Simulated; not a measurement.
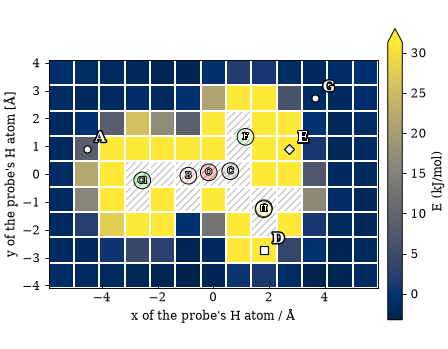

CHBClFOS (SMILES FC1(S)OB1Cl) with the probe H. The probe is moved over the molecule's main plane. Coordinates scanned: (1) x of the probe's H atom; (2) y of the probe's H atom. Nothing is relaxed (molecule and probe rigid). Grid: 13 × 9 points. At 13 points there is no value (left out of the scan, as a rule where atoms come close). Points are written as (first, second). All energies are given in kJ/mol relative to molecule and probe far apart, each relaxed in its own basis (no counterpoise correction). Energies and slopes of some neighbouring points disagree (a jump in structure or state, or too coarse a mesh). Method: UKS PBE-D4/def2-SVPD.

Drawn: one coloured cell a grid point, labelled circles for the molecule's atoms, projected on the plane, one colour for all values above the top of the scale, hatched blanks where no value was computed, lettered points.

Q: Is D the lowest point of the computed grid?

A: No. D lies 34 kJ/mol above the lowest grid point, which is at (−0.91 Å, −3.64 Å) [nearest 1 S at 3.66 Å and 1 B at 3.58 Å].

Q: Rank the lettered points by energy, lowest first.

A: G (−1.5 kJ/mol), A (8 kJ/mol), D (31 kJ/mol), E (52 kJ/mol).

Run time: the run behind this (8 atoms in its input) needed 26 min (wall time) on one thread of Arm Neoverse V2. Command: `dft run input.yaml --threads 1 --pin off --max-ram 2560MiB --backend cpu --events-out ev --progress --plain --runs-dir out`. The host was shared with other jobs. The program was a development build.
